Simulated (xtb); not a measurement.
Run report: C2H3FSSi, geometry relaxation (part 1 of 3)

- system: C2H3FSSi
- method: GFN-FF (xtb 6.7.1 later snapshot)

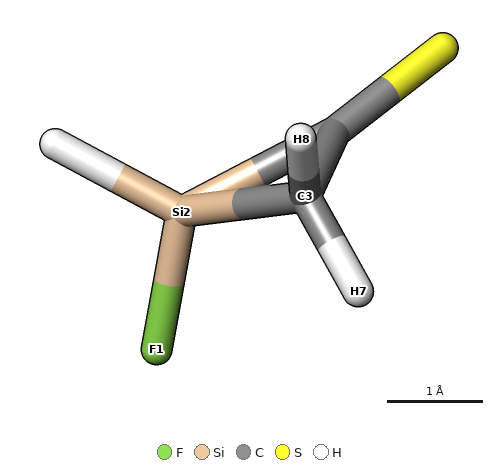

The starting structure (stick view, seen at a tilt; atoms are numbered from 1 in the order of the input). Bond lengths as drawn: C–C 1.44 Å, C–H 1.16 to 1.18 Å, C–S 1.55 Å, C–Si 1.82 to 1.84 Å, F–Si 1.57 Å and H–Si 1.51 Å.

The input (struc.xyz)
```
8
C2H3FSSi
F     -1.611930     0.342060     1.595690
Si    -0.380400     0.692800     0.694570
C      0.503610    -0.730350    -0.057980
C     -0.118190     0.137740    -1.021760
S     -0.248850     0.249850    -2.558320
H      0.230880     1.940140     1.286980
H      0.036590    -1.785560     0.170530
H      1.651280    -0.908500    -0.111000
```

Hardware: 1 thread of Arm Neoverse V2, 24 GiB of memory available, shared host.

Run as:
```bash
xtb struc.xyz --gfnff --opt sloppy --parallel 1 | tee run.log
```

Log
```
* xtb version 6.7.1
   ID    Z sym.   atoms
    1    9 F      1
    2   14 Si     2
    3    6 C      3, 4
    4   16 S      5
    5    1 H      6-8

           -------------------------------------------------
          |                Calculation Setup                |
           -------------------------------------------------

          program call               : xtb struc.xyz --gfnff --opt sloppy --parallel 1
          coordinate file            : struc.xyz
          omp threads                :                     1

          ==================== Thresholds ====================
          CN  :   150.00000
          rep :   500.00000
          disp:  2500.00000
          HB1 :   250.00000
          HB2 :   450.00000

          Pauling EN used:
          Z : 1  EN :  2.20
          Z : 6  EN :  2.55
          Z : 9  EN :  3.98
          Z :14  EN :  1.90
          Z :16  EN :  2.58
          electric field strengths (au): 0.000

           -------------------------------------------------
          |           Force Field Initialization            |
           -------------------------------------------------

          distances ...
          ----------------------------------------
          generating topology and atomic info file ...
          pair mat ...
          computing topology distances matrix with Floyd-Warshall algo ...
          making topology EEQ charges ...
          #fragments for EEQ constrain: 1
          ----------------------------------------
          generating topology and atomic info file ...
          pair mat ...
          computing topology distances matrix with Floyd-Warshall algo ...
          making topology EEQ charges ...
          #fragments for EEQ constrain: 1
          rings ...
          # BATM   16
          # H in HB   3

  atom   neighbors  erfCN metchar sp-hybrid imet pi  qest     coordinates
    1  F       1    0.98   0.00         0    0    0  -0.326   -3.046106    0.646400    3.015417
    2  Si      4    3.48   0.04         3    0    0   0.269   -0.718852    1.309202    1.312547
    3  C       4    3.48   0.00         3    0    0  -0.055    0.951685   -1.380161   -0.109566
    4  C       3    2.79   0.00         2    0    1  -0.006   -0.223347    0.260291   -1.930847
    5  S       1    1.02   0.00         2    0    1  -0.034   -0.470258    0.472148   -4.834524
    6  H       1    0.94   0.02         0    0    0   0.020    0.436300    3.666333    2.432040
    7  H       1    0.95   0.02         0    0    0   0.065    0.069145   -3.374219    0.322255
    8  H       1    0.96   0.01         0    0    0   0.065    3.120467   -1.716816   -0.209760

          #atoms :   8
          #bonds :   8
          #angl  :   15
          #tors  :   19
          #nmol  :   1
          #optfrag :   1
           -------------------------------------------------
          |                   G F N - F F                   |
          |          A general generic force-field          |
          |                  Version 1.0.3                  |
           -------------------------------------------------
          Number of HB bonds (bound hydrogen)     17
          Number of HB bonds (unbound hydrogen)   1
          Number of XB bonds                      0

 E+G (total)                   0 d,  0 h,  0 min,  0.000 sec
 distance/D3 list               ...        0 min,  0.000 sec (  1.166%)
 non bonded repulsion           ...        0 min,  0.000 sec (  5.075%)
 dCN                            ...        0 min,  0.000 sec (  3.405%)
 EEQ energy and q               ...        0 min,  0.000 sec ( 16.044%)
 D3                             ...        0 min,  0.000 sec (  9.369%)
 EEQ gradient                   ...        0 min,  0.000 sec (  2.545%)
 bonds                          ...        0 min,  0.000 sec (  9.512%)
 bend and torsion               ...        0 min,  0.000 sec ( 17.756%)
 bonded ATM                     ...        0 min,  0.000 sec (  2.945%)
 HB/XB (incl list setup)        ...        0 min,  0.000 sec ( 22.322%)

         :::::::::::::::::::::::::::::::::::::::::::::::::::::
         ::                     SUMMARY                     ::
         :::::::::::::::::::::::::::::::::::::::::::::::::::::
         :: total energy              -1.150066946207 Eh    ::
         :: gradient norm              0.127111969203 Eh/a0 ::
         ::.................................................::
         :: bond energy               -1.226119189258 Eh    ::
         :: angle energy               0.055447067368 Eh    ::
         :: torsion energy             0.004078613156 Eh    ::
         :: repulsion energy           0.054223668663 Eh    ::
         :: electrostat energy        -0.033795935641 Eh    ::
         :: dispersion energy         -0.004162503087 Eh    ::
         :: HB energy                 -0.000000001819 Eh    ::
         :: XB energy                  0.000000000000 Eh    ::
         :: bonded atm energy          0.000261334411 Eh    ::
         :: external energy            0.000000000000 Eh    ::
         :: add. restraining           0.000000000000 Eh    ::
         :: total charge               0.000000000000 e     ::
         :::::::::::::::::::::::::::::::::::::::::::::::::::::

      -----------------------------------------------------------
     |                   =====================                   |
     |                        A N C O P T                        |
     |                   =====================                   |
     |               Approximate Normal Coordinate               |
     |                Rational Function Optimizer                |
      -----------------------------------------------------------

          ...................................................
          :                      SETUP                      :
          :.................................................:
          :   optimization level            sloppy          :
          :   max. optcycles                   200          :
          :   ANC micro-cycles                  20          :
          :   degrees of freedom                18          :
          :.................................................:
          :   RF solver                   davidson          :
          :   write xtbopt.log                true          :
          :   linear?                        false          :
          :   energy convergence         0.1000000E-03 Eh   :
          :   grad. convergence          0.6000000E-02 Eh/α :
          :   maximum RF displ.          1.0000000          :
          :   Hlow (freq-cutoff)         0.1000000E-01      :
          :   Hmax (freq-cutoff)         5.0000000          :
          :   S6 in model hess.         20.0000000          :
          ...................................................

generating ANC from exact Hessian ...
Using GFN-FF Lindh-Hessian
 Shifting diagonal of input Hessian by    0.0000000000000000
 Lowest  eigenvalues of input Hessian
    0.000000    0.000000    0.000000    0.000000    0.000000    0.000000
    0.063460    0.088138    0.113929    0.193220    0.202995    0.242112
    0.282078    0.319870    0.366894    0.593193    0.953930    1.162627
 Highest eigenvalues
    1.426600    1.847401    2.115310    2.482298    2.835438    4.873445

........................................................................
.............................. CYCLE    1 ..............................
........................................................................
     iter. time                 ...        0 min,  0.000 sec
 * total energy  :    -1.1500669 Eh     change        0.0000000E+00 Eh
   gradient norm :     0.1271120 Eh/α   predicted     0.0000000E+00 (   0.00%)
   displ. norm   :     0.1714085 α      lambda       -0.1539712E-01
   maximum displ.:     0.0820053 α      in ANC's #7, #4, #10, ...

........................................................................
.............................. CYCLE    2 ..............................
........................................................................
     iter. time                 ...        0 min,  0.000 sec
 * total energy  :    -1.1608102 Eh     change       -0.1074330E-01 Eh
   gradient norm :     0.0573715 Eh/α   predicted    -0.7924753E-02 ( -26.24%)
   displ. norm   :     0.1582616 α      lambda       -0.5409529E-02
   maximum displ.:     0.0804297 α      in ANC's #1, #2, #4, ...

........................................................................
.............................. CYCLE    3 ..............................
........................................................................
     iter. time                 ...        0 min,  0.000 sec
 * total energy  :    -1.1640700 Eh     change       -0.3259738E-02 Eh
   gradient norm :     0.0222387 Eh/α   predicted    -0.2772513E-02 ( -14.95%)
   displ. norm   :     0.1247031 α      lambda       -0.1494933E-02
   maximum displ.:     0.0851885 α      in ANC's #1, #2, #4, ...

........................................................................
.............................. CYCLE    4 ..............................
........................................................................
     iter. time                 ...        0 min,  0.000 sec
 * total energy  :    -1.1652268 Eh     change       -0.1156804E-02 Eh
   gradient norm :     0.0169025 Eh/α   predicted    -0.7590911E-03 ( -34.38%)
   displ. norm   :     0.1959750 α      lambda       -0.1548879E-02
   maximum displ.:     0.1394457 α      in ANC's #1, #2, #4, ...

........................................................................
.............................. CYCLE    5 ..............................
........................................................................
     iter. time                 ...        0 min,  0.000 sec
 * total energy  :    -1.1661788 Eh     change       -0.9519739E-03 Eh
   gradient norm :     0.0120379 Eh/α   predicted    -0.8041854E-03 ( -15.52%)
   displ. norm   :     0.0851940 α      lambda       -0.3901193E-03
   maximum displ.:     0.0527941 α      in ANC's #1, #4, #2, ...

........................................................................
.............................. CYCLE    6 ..............................
........................................................................
     iter. time                 ...        0 min,  0.000 sec
 * total energy  :    -1.1664789 Eh     change       -0.3001313E-03 Eh
   gradient norm :     0.0099668 Eh/α   predicted    -0.1964745E-03 ( -34.54%)
   displ. norm   :     0.1026701 α      lambda       -0.4774130E-03
   maximum displ.:     0.0627045 α      in ANC's #4, #1, #2, ...

........................................................................
.............................. CYCLE    7 ..............................
........................................................................
     iter. time                 ...        0 min,  0.000 sec
 * total energy  :    -1.1667878 Eh     change       -0.3088652E-03 Eh
   gradient norm :     0.0085305 Eh/α   predicted    -0.2412230E-03 ( -21.90%)
   displ. norm   :     0.0492553 α      lambda       -0.1755638E-03
   maximum displ.:     0.0236463 α      in ANC's #4, #8, #5, ...

........................................................................
.............................. CYCLE    8 ..............................
........................................................................
     iter. time                 ...        0 min,  0.000 sec
 * total energy  :    -1.1669218 Eh     change       -0.1340235E-03 Eh
   gradient norm :     0.0082581 Eh/α   predicted    -0.8799338E-04 ( -34.34%)
   displ. norm   :     0.0800618 α      lambda       -0.2498029E-03
   maximum displ.:     0.0384018 α      in ANC's #5, #3, #8, ...

........................................................................
.............................. CYCLE    9 ..............................
........................................................................
     iter. time                 ...        0 min,  0.000 sec
 * total energy  :    -1.1671149 Eh     change       -0.1930711E-03 Eh
   gradient norm :     0.0093120 Eh/α   predicted    -0.1257020E-03 ( -34.89%)
   displ. norm   :     0.1542486 α      lambda       -0.4134439E-03
   maximum displ.:     0.0827563 α      in ANC's #3, #5, #8, ...

........................................................................
.............................. CYCLE   10 ..............................
........................................................................
     iter. time                 ...        0 min,  0.000 sec
 * total energy  :    -1.1674480 Eh     change       -0.3331130E-03 Eh
   gradient norm :     0.0143110 Eh/α   predicted    -0.2116417E-03 ( -36.47%)
   displ. norm   :     0.3385195 α      lambda       -0.8552972E-03
   maximum displ.:     0.2001927 α      in ANC's #3, #5, #8, ...

........................................................................
.............................. CYCLE   11 ..............................
........................................................................
     iter. time                 ...        0 min,  0.000 sec
 * total energy  :    -1.1680874 Eh     change       -0.6394868E-03 Eh
   gradient norm :     0.0248318 Eh/α   predicted    -0.4766516E-03 ( -25.46%)
   displ. norm   :     0.3463748 α      lambda       -0.9864506E-03
   maximum displ.:     0.2204487 α      in ANC's #3, #5, #8, ...

........................................................................
.............................. CYCLE   12 ..............................
........................................................................
     iter. time                 ...        0 min,  0.000 sec
 * total energy  :    -1.1687437 Eh     change       -0.6562738E-03 Eh
   gradient norm :     0.0318704 Eh/α   predicted    -0.5523943E-03 ( -15.83%)
   displ. norm   :     0.2299600 α      lambda       -0.1624089E-02
   maximum displ.:     0.1429007 α      in ANC's #3, #1, #5, ...

........................................................................
.............................. CYCLE   13 ..............................
........................................................................
     iter. time                 ...        0 min,  0.000 sec
 * total energy  :    -1.1699698 Eh     change       -0.1226117E-02 Eh
   gradient norm :     0.0294230 Eh/α   predicted    -0.8549884E-03 ( -30.27%)
   displ. norm   :     0.2263436 α      lambda       -0.1945247E-02
   maximum displ.:     0.1322034 α      in ANC's #3, #6, #2, ...

........................................................................
.............................. CYCLE   14 ..............................
........................................................................
     iter. time                 ...        0 min,  0.000 sec
 * total energy  :    -1.1713817 Eh     change       -0.1411813E-02 Eh
   gradient norm :     0.0232308 Eh/α   predicted    -0.1022458E-02 ( -27.58%)
   displ. norm   :     0.3885797 α      lambda       -0.1780869E-02
   maximum displ.:     0.2247764 α      in ANC's #3, #2, #5, ...
```

Timing: the xtb run behind this (8 atoms in its input) took 0.02 s (wall time) on one thread of Arm Neoverse V2. The machine was shared with other jobs, which can slow a run.
